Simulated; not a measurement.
# Band gap of PtS2/PtS2 (1T bilayer) from density functionals to GW, part 2 of 2

Aim: the gap of PtS2/PtS2 (1T bilayer) at several levels of theory on one structure, with the time that each takes.

Density functionals, hybrids and G0W0, plane waves, PAW. Known limits of the many-body steps: finite bands, screening cutoff and k mesh; no spin-orbit coupling in G0W0; no spin polarisation.

So far. Step 3 (PBE+SOC on the 6×6×1 mesh): Over mesh and listed points the gap is 1.053 eV, from k = (0.067, 0.067, 0.000) to k = (0.250, 0.000, 0.000). The least direct gap found is 1.381 eV, at k = (0.200, 0.000, 0.000). On the 6×6×1 mesh alone the same run gives 1.298 eV, so that mesh misses an edge of PBE+SOC: 1.298 − 1.053 = +0.245 eV.

## (5) G0W0@PBE, 6×6×1 mesh, 617 empty bands, screening to 75 eV, PAW set soft_1 files

G0W0 replaces the xc potential by a self-energy built once from the orbitals of the start. Levels are corrected in the window of bands that the input names, at points of the mesh.

This step: G0W0 on PBE, plane waves, PAW; PAW set soft_1.

Input file input.yaml:

```yaml
crystal:
  lattice:
    - [3.5482051191, 0.0, 0.0]
    - [-1.7741025596, 3.072835771, 0.0]
    - [0.0, 0.0, 38.4]
  atoms:
    - { symbol: Pt, position: [0.0, 0.0, 0.4332705896] }
    - { symbol: S, position: [0.3333333333, 0.6666666667, 0.4651733962] }
    - { symbol: S, position: [0.6666666667, 0.3333333333, 0.4009256785] }
    - { symbol: Pt, position: [0.3333333333, 0.6666666667, 0.5667712409] }
    - { symbol: S, position: [0.0, 0.0, 0.5990743215] }
    - { symbol: S, position: [0.6666666667, 0.3333333333, 0.53471209] }
  periodic: [true, true, false]
kpoints:
  mp_grid: { grid: [6, 6, 1] }
hamiltonian:
  xc: pbe
  pseudopotentials: { kind: paw, paw: { folder: soft_1 } }
scf:
  occupations: { method: fixed }
  convergence: { dr2_threshold: 1.0e-10 }
gw:
  n_empty_bands: 617
  ecut_chi: 75.0
  qp_bands: [v2, c2]
  qp_kpoints: band_edges
  screening: { model: contour_deformation }
```

The run is started by

```
dft run input.yaml --threads 4 --pin off --max-ram 17510MiB --backend cpu --events-out ev --progress --plain --runs-dir out
```

Numbers of over 12 decimals in the logs are rounded to 6 here.

Log:

```text
[...]
Crystal: 6 atoms, lattice volume = 418.677 Å³
Basis set: ecut = 420 eV, 8067 PW (Γ)
Bands: 36, of which v1, the nominal top of the filled ones, is band 30 counted from 1 (29 counted from 0)
Symmetry: 6 space group operations
[...]
k-points: 7 of 36 (time reversal used)
[...]
1    32     -4.1124   -16.3810    -2.9103   -19.8335  0.7262    -3.5599    -3.5701  root
[...]
6    29     -6.9684   -25.3861     3.4665   -21.6620  0.7053    -7.2285    -7.2260  root
     6    30     -6.9552   -25.2396     3.4494   -21.5253  0.7044    -7.2229    -7.2201  root
     6    31     -4.4823   -16.7012    -3.0834   -20.3543  0.7255    -3.9018    -3.9126  root
     6    32     -4.2774   -16.2238    -3.2416   -20.0266  0.7215    -3.7048    -3.7162  root
[key lines of the parts left out:]
SCF converged after 16 iterations
Free energy (F): -28659.801147 eV
Fermi energy:    -5.802429 eV
```

It took 10 min on 4 threads of Arm Neoverse V2, shared host; peak memory 7.4 GiB.

Numbers from this step:

```
bands summed                                    : 647
plane waves in the screening matrix             : 673
G0W0 gap over the corrected points              : 2.052 eV
k of the valence top                            : 0, 0.1667, 0
k of the conduction bottom                      : 0.1667, 0.1667, 0
starting gap on the mesh                        : 1.320 eV
Z at the valence top                            : 0.7210
Z at the conduction bottom                      : 0.7281
least direct G0W0 gap over the corrected points : 2.167 eV
```

Over 6 of 7 irreducible mesh points the G0W0 gap is 2.052 eV, from k = (0.000, 0.167, 0.000) to k = (0.167, 0.167, 0.000). The PBE gap of this run on the mesh is 1.320 eV. Other states bound it: the two that bound the G0W0 gap lie 1.347 eV apart in PBE, so state for state the correction is 2.052 − 1.347 = +0.705 eV, while gap against gap it is 2.052 − 1.320 = +0.732 eV.

## (6) The ladder

Each gap is the least one over the points named; times are wall times on shared hosts, not benchmarks. A G0W0 time includes the run's own self-consistent start. Runs with listed points see these and the mesh alone, so an edge that moves elsewhere is missed. Rows marked * are further runs, not shown as steps, whose inputs differ from the G0W0 step on the same start in the columns given; solver thresholds can differ too.

```tsv
level	mesh	files, cutoff	bands summed, screening	points	gap (eV)	valence top	conduction bottom	least direct gap (eV)	time
PBE	6×6×1	soft_1 PAW, 420 eV	-	mesh and path	1.036	(0.067, 0.067, 0.000)	(0.250, 0.000, 0.000)	1.395	8.2 s
PBE+SOC	6×6×1	soft_1 PAW, 420 eV	-	mesh and listed points	1.053	(0.067, 0.067, 0.000)	(0.250, 0.000, 0.000)	1.381	37 s
HSE06	6×6×1	soft_1 PAW, 420 eV	-	mesh and listed points	1.741	(0.067, 0.067, 0.000)	(0.250, 0.000, 0.000)	2.141	2.5 min
G0W0@PBE*	6×6×1	soft_1 PAW, 420 eV	279, 41 eV	6 of 7 irreducible mesh points	1.990	(0.000, 0.167, 0.000)	(0.167, 0.167, 0.000)	2.108	2.2 min
G0W0@PBE	6×6×1	soft_1 PAW, 420 eV	647, 75 eV	6 of 7 irreducible mesh points	2.052	(0.000, 0.167, 0.000)	(0.167, 0.167, 0.000)	2.167	10 min
```

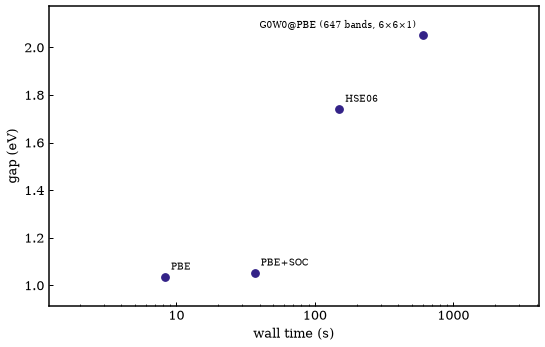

Gap against wall time for the runs shown as steps.

## (7) Outcome

```json
{
 "PBE, over mesh and path": "1.036 eV",
 "PBE+SOC, over mesh and listed points": "1.053 eV",
 "HSE06, over mesh and listed points": "1.741 eV",
 "G0W0@PBE (647 bands, 6×6×1), over 6 of 7 irreducible mesh points": "2.052 eV",
 "known limits": "finite bands, screening cutoff and k mesh; no spin-orbit coupling in G0W0; no spin polarisation"
}
```

What this shows: The rows run from 1.036 eV (PBE) to 2.052 eV (G0W0@PBE (647 bands, 6×6×1)). They differ in bands and screening cutoff of G0W0 and the points over which the gap was sought as well as in level, so only pairs that share these are like for like. PBE+SOC against PBE: 1.053 − 1.036 = +0.017 eV, with the same mesh, set of files (read in its fully relativistic form for the spin-orbit run) and cutoff, and both edges at the same k points. The spin-orbit run sees mesh and listed points alone, so its gap is an upper bound: the coupling can move an edge off these points, the more so as this crystal has no centre of inversion, and the change over the zone, its sign included where it is small, is not known. HSE06 against PBE: 1.741 − 1.036 = +0.705 eV, with the same mesh, files and cutoff, and both edges at the same k points. G0W0@PBE (647 bands, 6×6×1) moves the gap of its own start on the mesh by 2.052 − 1.320 = +0.732 eV, with other states at the edges (they lie 1.347 eV apart at the start). Over mesh and path, PBE puts the valence top at k = (0.067, 0.067, 0.000) and conduction bottom at k = (0.250, 0.000, 0.000), where no G0W0 correction was computed. The G0W0 gap over the whole zone is therefore not known from this run; at its settings it can only be equal to or under the 2.052 eV found, and no correction is carried over from another point. For the start itself the gap is 1.036 eV over mesh and path and 1.320 eV on the mesh of the G0W0 run. What spin-orbit coupling does to the G0W0 levels was not computed, so no sum with the G0W0 gap is formed. For G0W0@PBE: from 279 bands and 41 eV to 647 bands and 75 eV the gap moves by 2.052 − 1.990 = +0.062 eV; bands and screening cutoff rise together, so their parts are not told apart. Two runs can't test a law of convergence, so the limit is not known. The G0W0 runs are scalar-relativistic. The runs have no spin polarisation, and the cell holds Pt; whether a magnetic state lies lower is not shown here. Where d states form a band edge, one-shot GW is known to depend on its start; the orbital character of the edges was not analysed here. No pair of G0W0 runs that differ in the mesh alone is shown (6×6×1 is a supercell whose nearest images lie 21 Å apart), so the error from the mesh is not known here. G0W0 is shown with one set of atomic data (soft_1 PAW), so the error from the files is not known here.

[Paths, hosts, dates, memory and timing lines, banners, echoed tables and standing remarks are left out of the program output.]

[Logs are printed without paths, hosts, clocks, repeated set-up lines and the standing remarks that a program may print on its own settings, such as how far it seeks lower states.]

[Runs of the session that timed out or met a known fault of the program may be left out.]

[Cells called generated may have been cut or substituted from an entry of the Crystallography Open Database or the Materials Project.]

[Hosts, paths, dates, database ids (printed as entryN), source tags and the programs' standing remarks are cut or masked in the printed files.]
